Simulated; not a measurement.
C$_{4}$H$_{5}$ClO$_{2}$: several calculations on one system

**1. Relaxation**

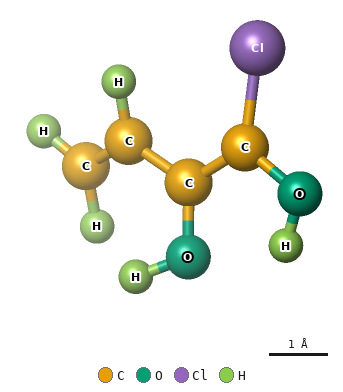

Starting structure of C4H5ClO2. Style: ball-and-stick. Shown from a free direction.

The run was meant to prepare an end point of a later path (torsion) calculation, from a guessed geometry; whether the relaxed structure still is that end point isn't judged here.

Method: RKS PBE/6-31G*.

The input:
```yaml
crystal:
  periodic: [false, false, false]
  atoms:
    - { symbol: C, position_ang: [-0.1733, -2.1155, -0.0487] }
    - { symbol: C, position_ang: [0.3882, -0.9214, -0.3675] }
    - { symbol: C, position_ang: [-0.066, 0.4138, 0.0159] }
    - { symbol: O, position_ang: [-1.3092, 0.5756, 0.3339] }
    - { symbol: C, position_ang: [0.7436, 1.5046, 0.0506] }
    - { symbol: O, position_ang: [0.1888, 2.7413, 0.4382] }
    - { symbol: Cl, position_ang: [2.4536, 1.5095, -0.3084] }
    - { symbol: H, position_ang: [0.2367, -2.9977, -0.4045] }
    - { symbol: H, position_ang: [-1.1082, -2.1109, 0.598] }
    - { symbol: H, position_ang: [1.3168, -0.9802, -0.9196] }
    - { symbol: H, position_ang: [-1.8683, -0.2001, -0.0101] }
    - { symbol: H, position_ang: [-0.7259, 2.5259, 0.6561] }
basis:
  gaussian: { orbitals: "6-31G*" }
hamiltonian:
  xc: pbe
relax:
  f_tol: 0.015
  max_steps: 40
```

Command:
```bash
dft run input.yaml --threads 2 --pin off --max-ram 3072MiB --backend cpu --events-out ev --progress --plain --runs-dir out
```

Q: What does the optimiser find from here?

A: The largest move after the best rigid fit is that of O4, 0.27 Å. Largest moves by element: O 0.27 Å, H 0.20 Å, Cl 0.19 Å, C 0.14 Å. Some distances before and after: C3–O4 1.293 → 1.404 Å, C5–O6 1.410 → 1.353 Å, C1–H8 1.036 → 1.092 Å, C1–H9 1.137 → 1.095 Å. Among the angles between lasting bonds that change: O4–C3–C5 117.8° → 112.6°, H8–C1–H9 121.6° → 116.8°, C1–C2–H10 115.3° → 119.9°. Among other motions, groups turn about C3–O4 by about 30°. Over 8 geometry steps the energy falls by 53.4 kJ/mol. The largest force component goes from 5.1 to 0.015 eV/Å.

History of the run:

| step | E − E(0), kJ/mol | largest force component, eV/Å |
| --- | --- | --- |
| 0 | 0.00 | 5.0591 |
| 1 | -39.37 | 1.8801 |
| 2 | -49.32 | 0.4716 |
| 3 | -51.58 | 0.2754 |
| 4 | -52.64 | 0.1780 |
| 5 | -52.98 | 0.2042 |
| 6 | -53.31 | 0.0877 |
| 7 | -53.38 | 0.0468 |
| 8 | -53.40 | 0.0150 |

Final geometry:

```xyz
12

C    -0.2261   -2.1068   -0.1019
C     0.4872   -0.9702   -0.2875
C     0.0303    0.3440    0.0934
O    -1.2735    0.5070    0.5893
C     0.7193    1.5235    0.0285
O     0.1631    2.7129    0.3554
Cl    2.3870    1.6523   -0.4138
H     0.1497   -3.0722   -0.4478
H    -1.1825   -2.1119    0.4310
H     1.4621   -1.0118   -0.7850
H    -1.8677    0.0032   -0.0093
H    -0.7719    2.4749    0.5817
```

After the run, drawn alike:

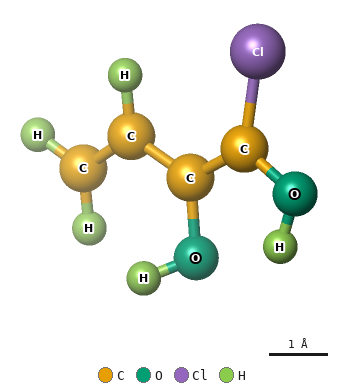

**2. Relaxation**

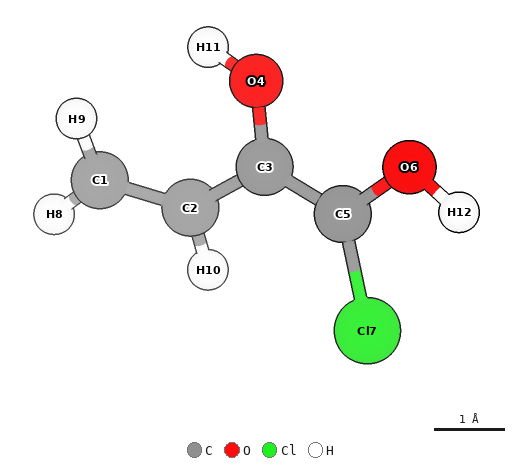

C₄H₅ClO₂, before the relaxation. Style: ball-and-stick. Shown at a tilt.

The run was meant to prepare an end point of a later path (torsion) calculation, from a guessed geometry; whether the relaxed structure still is that end point isn't judged here.

The calculation used RKS PBE/6-31G* in the program.

The input:
```yaml
crystal:
  periodic: [false, false, false]
  atoms:
    - { symbol: C, position_ang: [-0.1733, -2.1155, -0.0487] }
    - { symbol: C, position_ang: [0.3882, -0.9214, -0.3675] }
    - { symbol: C, position_ang: [-0.066, 0.4138, 0.0159] }
    - { symbol: O, position_ang: [-1.3092, 0.5756, 0.3339] }
    - { symbol: C, position_ang: [0.7436, 1.5046, 0.0506] }
    - { symbol: O, position_ang: [0.1888, 2.7413, 0.4382] }
    - { symbol: Cl, position_ang: [2.4536, 1.5095, -0.3084] }
    - { symbol: H, position_ang: [0.2367, -2.9977, -0.4045] }
    - { symbol: H, position_ang: [-1.1082, -2.1109, 0.598] }
    - { symbol: H, position_ang: [1.3168, -0.9802, -0.9196] }
    - { symbol: H, position_ang: [-1.8683, -0.2001, -0.0101] }
    - { symbol: H, position_ang: [0.92175, 3.36185, 0.34728] }
basis:
  gaussian: { orbitals: "6-31G*" }
hamiltonian:
  xc: pbe
relax:
  f_tol: 0.015
  max_steps: 40
```

Launched with:
```bash
dft run input.yaml --threads 2 --pin off --max-ram 3072MiB --backend cpu --events-out ev --progress --plain --runs-dir out
```

Question: Where does the relaxation end?

Answer: H12 moves most after the best rigid fit: 0.34 Å. Largest moves by element: H 0.34 Å, O 0.20 Å, C 0.11 Å, Cl 0.02 Å. Near-neighbour distances that change, for instance: C3–O4 1.293 → 1.381 Å, C1–H8 1.036 → 1.092 Å, C5–O6 1.410 → 1.356 Å, C1–H9 1.137 → 1.096 Å. Among the angles between lasting bonds that change: H8–C1–H9 121.6° → 116.4°, C5–O6–H12 103.9° → 108.3°, C3–O4–H11 110.5° → 106.0°. Among other motions, groups turn about C5–O6 by about 25°. After 10 accepted moves (13 points after the start) the energy has fallen by 10.2 kcal/mol. Largest force component: 4.7 eV/Å at the start, 0.0073 eV/Å at the end. The line search rejected the trial steps at points 3, 8, 9 of the run, counted from 0. Cost: 29 s on 2 threads of Intel(R) Xeon(R) Platinum 8488C (Sapphire Rapids) (shared host), peak memory 0.18 GiB.

History of the run:

```tsv
step	E − E(0), kcal/mol	largest force component, eV/Å	note
0	0.00	4.7369	
1	-7.74	1.6592	
2	-9.50	0.4529	
3	-9.34	0.3358	rejected
4	-9.98	0.1101	
5	-10.09	0.1176	
6	-10.15	0.2137	
7	-10.15	0.2143	
8	-9.54	0.9785	rejected
9	-9.83	0.2912	rejected
10	-10.21	0.0245	
11	-10.21	0.0225	
12	-10.21	0.0243	
13	-10.21	0.0073
```

Final geometry:

```xyz
12

C    -0.2324   -2.0777   -0.1181
C     0.4726   -0.9368   -0.3004
C    -0.0039    0.3779    0.0906
O    -1.3076    0.5177    0.5249
C     0.7491    1.5181    0.0778
O     0.2622    2.7006    0.5273
Cl    2.4684    1.5077   -0.3207
H     0.1449   -3.0386   -0.4756
H    -1.1818   -2.0997    0.4288
H     1.4466   -0.9749   -0.7984
H    -1.8338   -0.1383    0.0185
H     0.7401    3.4250    0.0703
```

The end point in the same view:

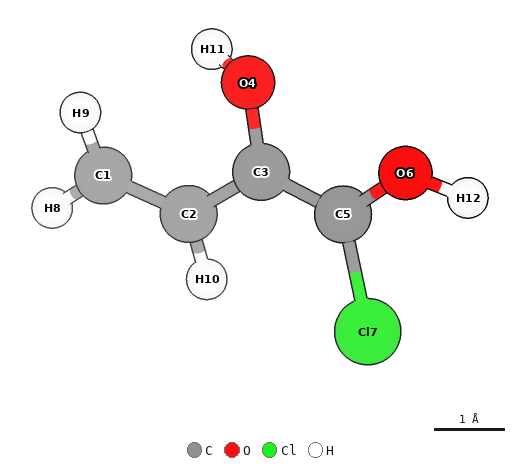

**3. Path**

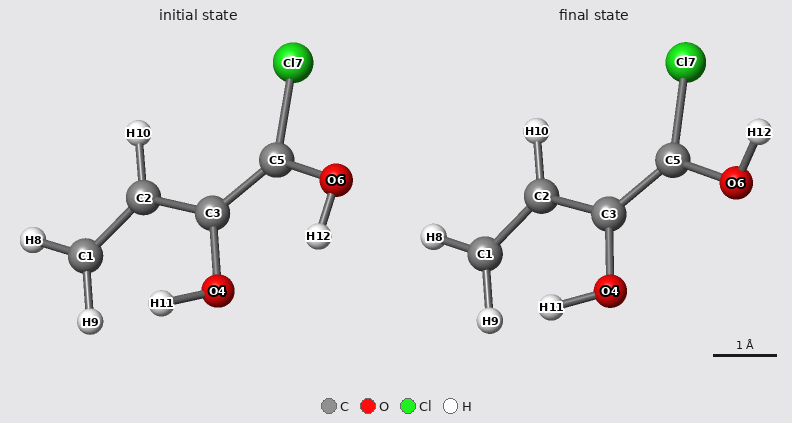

The two relaxed end points of a path for C₄H₅ClO₂. A ball-and-stick model, seen at a tilt.

The calculation used RKS PBE/6-31G* in the program.

Set-up: 7 movable images; climbing image; force threshold 0.03 eV/Å; iteration limit 60.

Start:
```xyz
12

C    -0.2265   -2.1066   -0.1040
C     0.4871   -0.9699   -0.2884
C     0.0303    0.3439    0.0938
O    -1.2735    0.5066    0.5897
C     0.7195    1.5234    0.0300
O     0.1635    2.7125    0.3581
Cl    2.3874    1.6524   -0.4119
H     0.1492   -3.0718   -0.4508
H    -1.1829   -2.1121    0.4288
H     1.4620   -1.0113   -0.7859
H    -1.8677    0.0035   -0.0095
H    -0.7716    2.4744    0.5841
```

End:
```xyz
12

C    -0.1789   -2.1702   -0.1312
C     0.4186   -0.9675   -0.3002
C    -0.1666    0.2915    0.1250
O    -1.4702    0.3059    0.5813
C     0.4816    1.4945    0.1247
O    -0.1012    2.6199    0.6058
Cl    2.1881    1.6454   -0.2993
H     0.2765   -3.0864   -0.5141
H    -1.1134   -2.2875    0.4290
H     1.3838   -0.9088   -0.8132
H    -1.9442   -0.3847    0.0692
H     0.3027    3.3928    0.1569
```

### What barrier does the band find between them, and by what path?

Forward barrier 5.50 kcal/mol, backward barrier 1.12 kcal/mol, with image 4 at the top; the reaction energy is +4.38 kcal/mol. The motion is a rotation about the C5–O6 bond by about 210°. No bond forms or breaks between the ends. Among the angles between lasting bonds that change up to the highest image: C5–O6–H12 103.4° → 109.5°, O4–C3–C5 112.6° → 115.9°. The band is converged.

Energies of the converged images:

```csv
image,path (Å),E (kcal/mol)
0,0.00,0.00
1,0.32,0.82
2,0.64,2.92
3,0.97,4.87
4,1.29,5.50
5,1.68,4.92
6,2.07,4.48
7,2.47,4.66
8,2.86,4.38
```

The geometry at the top of the path:

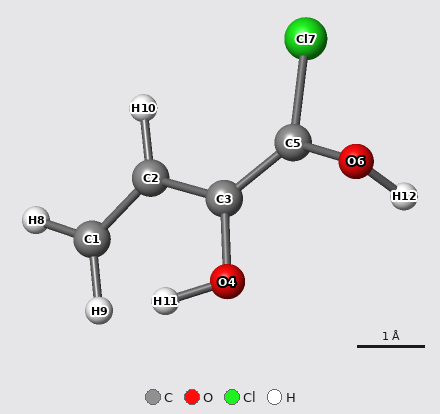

Cost: 2.5 min on 2 threads of Intel(R) Xeon(R) Platinum 8488C (Sapphire Rapids), on a shared host, peak memory 0.18 GiB.
